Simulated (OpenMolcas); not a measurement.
# Excited-state calculation, with input and output: CH6Si (part 1 of 4)

The run: excited-state calculation of CH6Si, SMILES C[SiH3]. Method and program: CASPT2/aug-cc-pVDZ (OpenMolcas 26.06).

Some settings of this run were made unusual or wrong on purpose. The geometry comes from this level: PBE0-D4/def2-TZVP.

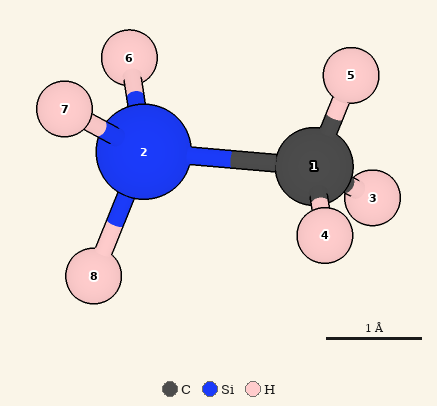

Fig. 1: The structure as given in the input (ball-and-stick view, seen at a tilt; atoms are numbered from 1 in the order of the input).

**Input**
```
&GATEWAY
 COORD
 8
 angstrom
 C       -0.181500       0.239740      -0.940300
 Si       0.162420      -0.214550       0.841500
 H       -1.240470       0.112510      -1.175580
 H        0.395470      -0.391420      -1.619800
 H        0.086600       1.280720      -1.133860
 H       -0.624960       0.646220       1.765390
 H        1.605560      -0.040010       1.159870
 H       -0.203110      -1.633210       1.102780
 BASIS
 aug-cc-pVDZ
 GROUP
 NoSym
 RICD

&SEWARD

&RASSCF
 FILEORB
 $CurrDir/step2.RasOrb
 SPIN
 1
 NACTEL
 8 0 0
 INACTIVE
 9
 RAS2
 7
 CIROOT
 4 4 1
 ORBLISTING
 Nothing

&CASPT2
 MULTISTATE
 all
 SHIFT
 5
```

Machine: 1 thread of Arm Neoverse V2, 24 GiB of memory available, shared host.

Command:
```bash
export MOLCAS_MEM=1860
pymolcas step9.input > step9.log
```

**Output**
```
--- Start Module: gateway ---

                                              &GATEWAY

                       available to each process: 1.9 GB of memory, 1 thread

++    Symmetry information:
      ---------------------

                    Character Table for C1

                             E
                    a        1  x, y, xy, Rz, z, xz, Ry, yz, Rx, I
--

++    Basis set information:
      ----------------------

      Basis set label: C.AUG-CC-PVDZ.........

      Electronic valence basis set:
      ------------------
      Associated Effective Charge   6.000000 au
      Associated Actual Charge      6.000000 au
      Nuclear Model: Point charge

      Shell  nPrim  nBasis  Cartesian Spherical Contaminant
         s      10       4        X
         p       5       3        X
         d       2       2                 X

      Basis set label: SI.AUG-CC-PVDZ.........

      Electronic valence basis set:
      ------------------
      Associated Effective Charge  14.000000 au
      Associated Actual Charge     14.000000 au
      Nuclear Model: Point charge

      Shell  nPrim  nBasis  Cartesian Spherical Contaminant
         s      13       5        X
         p       9       4        X
         d       2       2                 X

      Basis set label: H.AUG-CC-PVDZ.........

      Electronic valence basis set:
      ------------------
      Associated Effective Charge   1.000000 au
      Associated Actual Charge      1.000000 au
      Nuclear Model: Point charge

      Shell  nPrim  nBasis  Cartesian Spherical Contaminant
         s       5       3        X
         p       2       2        X
--

++    Molecular structure info:
      -------------------------

                    ************************************************
                    **** Cartesian Coordinates / bohr, angstrom ****
                    ************************************************

     Center  Label                x              y              z                     x              y              z
        1      C1              -0.342985       0.453043      -1.776909             -0.181500       0.239740      -0.940300
        2      SI2              0.306929      -0.405441       1.590205              0.162420      -0.214550       0.841500
        3      H3              -2.344149       0.212613      -2.221524             -1.240470       0.112510      -1.175580
        4      H4               0.747330      -0.739677      -3.060978              0.395470      -0.391420      -1.619800
        5      H5               0.163650       2.420210      -2.142685              0.086600       1.280720      -1.133860
        6      H6              -1.181003       1.221179       3.336104             -0.624960       0.646220       1.765390
        7      H7               3.034069      -0.075608       2.191837              1.605560      -0.040010       1.159870
        8      H8              -0.383822      -3.086320       2.083952             -0.203110      -1.633210       1.102780

                    ***************************************
                    *    InterNuclear Distances / bohr    *
                    ***************************************

               1 C1            2 SI2           3 H3            4 H4            5 H5            6 H6
    1 C1       0.000000
    2 SI2      3.535087        0.000000
    3 H3       2.064011        4.683960        0.000000
    4 H4       2.064025        4.683927        3.341972        0.000000
    5 H5       2.064029        4.683940        3.341969        3.341980        0.000000
    6 H6       5.237863        2.812116        5.766918        6.963195        5.767399        0.000000
    7 H7       5.237835        2.812124        6.963192        5.767341        5.766844        4.556077
    8 H8       5.237844        2.812123        5.767405        5.766849        6.963193        4.556086

               7 H7            8 H8
    7 H7       0.000000
    8 H8       4.556095        0.000000

                    *******************************************
                    *    InterNuclear Distances / angstrom    *
                    *******************************************

               1 C1            2 SI2           3 H3            4 H4            5 H5            6 H6
    1 C1       0.000000
    2 SI2      1.870687        0.000000
    3 H3       1.092228        2.478645        0.000000
    4 H4       1.092235        2.478627        1.768496        0.000000
    5 H5       1.092237        2.478634        1.768494        1.768500        0.000000
    6 H6       2.771758        1.488108        3.051721        3.684764        3.051976        0.000000
    7 H7       2.771743        1.488112        3.684763        3.051946        3.051682        2.410972
    8 H8       2.771748        1.488111        3.051979        3.051685        3.684763        2.410977

               7 H7            8 H8
    7 H7       0.000000
    8 H8       2.410982        0.000000

                    **************************************
                    *    Valence Bond Angles / degree    *
                    **************************************
                          Atom centers                 Phi
                      3 H3       1 C1       4 H4       108.11
                      3 H3       1 C1       5 H5       108.11
                      4 H4       1 C1       5 H5       108.11
                      6 H6       2 SI2      7 H7       108.21
                      6 H6       2 SI2      8 H8       108.21
                      7 H7       2 SI2      8 H8       108.21
--

            Nuclear Potential Energy             62.84865597 au

--- Stop Module: gateway /rc=_RC_ALL_IS_WELL_ ---

--- Start Module: seward ---

                                              &SEWARD

                       available to each process: 1.9 GB of memory, 1 thread

               SEWARD will generate:
                  Multipole Moment integrals up to order  2
                  Kinetic Energy integrals
                  Nuclear Attraction integrals (point charge)
                  One-Electron Hamiltonian integrals
                  Velocity integrals
                  Orbital angular momentum around (  0.0979  -0.1294   0.5074 )
                  Velocity quadrupole around (  0.0979  -0.1294   0.5074 )
                  RI decomposed two-electron repulsion integrals stored Cholesky style
                   - acCD auxiliary basis
                   - CD Threshold:   1.00E-04

                   Integrals are discarded if absolute value <: 1.00E-14
                   Integral cutoff threshold is set to       <: 1.00E-16

            Nuclear Potential Energy             62.84865597 au

      Basis set specifications :
      Symmetry species         a
      Basis functions          104

--- Stop Module: seward /rc=_RC_ALL_IS_WELL_ ---

--- Start Module: rasscf ---

                                              &RASSCF

                       available to each process: 1.9 GB of memory, 1 thread

      Header of the ONEINT file:
      --------------------------

      OrdInt status: non-squared

      Cartesian coordinates in angstrom:
      -----------------------------------------------------
      No.  Label        X            Y            Z
      -----------------------------------------------------
       1   C1        -0.18150000   0.23974000  -0.94030000
       2   SI2        0.16242000  -0.21455000   0.84150000
       3   H3        -1.24047000   0.11251000  -1.17558000
       4   H4         0.39547000  -0.39142000  -1.61980000
       5   H5         0.08660000   1.28072000  -1.13386000
       6   H6        -0.62496000   0.64622000   1.76539000
       7   H7         1.60556000  -0.04001000   1.15987000
       8   H8        -0.20311000  -1.63321000   1.10278000
      -----------------------------------------------------
      Nuclear repulsion energy =   62.84865597

++    Wave function specifications:
      -----------------------------

      Number of closed shell electrons          18
      Number of electrons in active shells       8
      Max number of holes in RAS1 space          0
      Max nr of electrons in RAS3 space          0
      Number of inactive orbitals                9
      Number of active orbitals                  7
      Number of secondary orbitals              88
      Spin quantum number                      0.0
      State symmetry                             1
--

++    Orbital specifications:
      -----------------------

      Symmetry species                           1
                                                 a
      Frozen orbitals                            0
      Inactive orbitals                          9
      Active orbitals                            7
      RAS1 orbitals                              0
      RAS2 orbitals                              7
      RAS3 orbitals                              0
      Secondary orbitals                        88
      Deleted orbitals                           0
      Number of basis functions                104
--

++    CI expansion specifications:
      ----------------------------

      Number of CSFs                           490
      Number of spin combinations              630
      Number of determinants                  1225
      Number of root(s) required                 4
      Root chosen for geometry opt.              4
      CI roots used                              1     2     3     4
      weights                                0.250 0.250 0.250 0.250
      highest root included in the CI            4
      max. size of the explicit Hamiltonian    200
--

++    Optimization specifications:
      ----------------------------

      RASSCF algorithm: LK RI/DF
      Maximum number of macro iterations       200
      Maximum number of SX iterations          100
      Threshold for RASSCF energy            1.000E-08
      Threshold for max MO rotation          1.000E-01
      Threshold for max BLB element          1.000E-04
      Level shift parameter                  5.000E-01
      Make Quasi-Newton update
--

      The MO-coefficients are taken from the file:
      step2.RasOrb
      Title: RASSCF average (pseudo-natural) orbitals

      Total molecular charge    0.00

      ************************************************************************************************************************
      *                                            Wave function control section                                             *
      ************************************************************************************************************************

                                         RASSCF iterations: Energy and convergence statistics
                                         ----------------------------------------------------

          iter iter root      energy       change     param      element    value   shift minimum  type update hh:mm:ss
 Nr of preliminary CI iterations:   1
        1   1    5    0  -330.04728750    0.00E+00   4.53E-04   14  39 1  2.45E-05   0.37   0.00    SX    NO    0:00:00
        2   2    4    0  -330.04730366   -1.62E-05*  2.49E-04   14  87 1  1.17E-05   0.37   0.00    SX    NO    0:00:00
        3   1    4    0  -330.04730367   -6.07E-09   1.56E-04   14  39 1 -6.10E-06   0.37   0.00    SX    NO    0:00:00
        4   5    4    0  -330.04730705   -3.38E-06*  1.05E-04   15  35 1 -5.92E-06   0.37   0.00    SX    NO    0:00:00
        5   1    4    0  -330.04730705   -1.69E-09   1.85E-04   15  35 1 -4.11E-06   0.37   2.50    QN   YES    0:00:00
      Convergence after  5 iterations
        6   1    4    0  -330.04730705   -1.61E-09   1.85E-04    9  70 1 -2.52E-06   0.37   2.50    QN   YES    0:00:00

      ************************************************************************************************************************
                                                      Wave function printout:
                       occupation of active orbitals, and spin coupling of open shells (u,d: Spin up or down)
      ************************************************************************************************************************

      Note: transformation to natural orbitals
      has been made, which may change the order of the CSFs.

      printout of CI-coefficients larger than  0.05 for root  1
      energy=    -330.267308
      conf/sym  1111111     Coeff  Weight
             1  2222000   0.99529 0.99060
            59  u22200d  -0.06015 0.00362

      printout of CI-coefficients larger than  0.05 for root  2
      energy=    -329.996358
      conf/sym  1111111     Coeff  Weight
             2  222ud00   0.91394 0.83529
             4  222u0d0   0.08121 0.00660
             7  222u00d  -0.39345 0.15480

      printout of CI-coefficients larger than  0.05 for root  3
      energy=    -329.963424
      conf/sym  1111111     Coeff  Weight
             2  222ud00   0.40120 0.16096
             4  222u0d0  -0.11901 0.01416
             7  222u00d   0.90655 0.82184

      printout of CI-coefficients larger than  0.05 for root  4
      energy=    -329.962138
      conf/sym  1111111     Coeff  Weight
             4  222u0d0   0.98517 0.97055
             7  222u00d   0.14190 0.02013
            59  u22200d   0.05175 0.00268

      Natural orbitals and occupation numbers for root  1
      sym 1:   1.999386   1.999592   1.999916   1.999790   0.000496   0.000212   0.000607

      Natural orbitals and occupation numbers for root  2
      sym 1:   1.999372   1.999121   1.999767   1.021515   0.979054   0.000492   0.000680

      Natural orbitals and occupation numbers for root  3
      sym 1:   1.998876   1.999345   1.999649   1.012399   0.001524   0.000261   0.987946

      Natural orbitals and occupation numbers for root  4
      sym 1:   1.996603   1.998522   1.999642   1.068124   0.001441   0.932281   0.003387

      ************************************************************************************************************************
      *                                                    Final results                                                     *
      ************************************************************************************************************************

++    Final optimization conditions:
      ------------------------------

      Average CI energy                            -330.04730705
      RASSCF energy for state  4                   -329.96213808
      Super-CI energy                                -0.00000000
      RASSCF energy change                            0.00000000
      Max change in MO coefficients               2.287E-04
      Max non-diagonal density matrix element     1.853E-04
      Maximum BLB matrix element                 -2.519E-06
      (orbital pair   9,  70 in symmetry   1)
      Norm of electronic gradient            1.010E-01
--

      Final state energy(ies):
      ------------------------

::    RASSCF root number  1 Total energy:   -330.26730823
::    RASSCF root number  2 Total energy:   -329.99635785
::    RASSCF root number  3 Total energy:   -329.96342405
::    RASSCF root number  4 Total energy:   -329.96213808
      Von Neumann Entropy (Root   1) =  0.00887

      Mulliken population analysis for root number:  1
      -----------------------------------------------

++    Molecular charges:
      ------------------

      Mulliken charges per centre
      ---------------------------

                C1      SI2     H3      H4      H5      H6      H7      H8
      Total    6.2323 13.3057  1.1191  1.0968  1.0978  1.0483  1.0514  1.0487

      N-E     -0.2323  0.6943 -0.1191 -0.0968 -0.0978 -0.0483 -0.0514 -0.0487

      Total electronic charge=   26.000000

      Total            charge=   -0.000000
--

      Expectation values of various properties for root number:  1
      -----------------------------------------------------------

++    Molecular properties:
      ---------------------
```

The OpenMolcas run behind this (8 atoms in its input) needed 11 s on one thread of Arm Neoverse V2. The machine was shared with other jobs, which can slow a run.
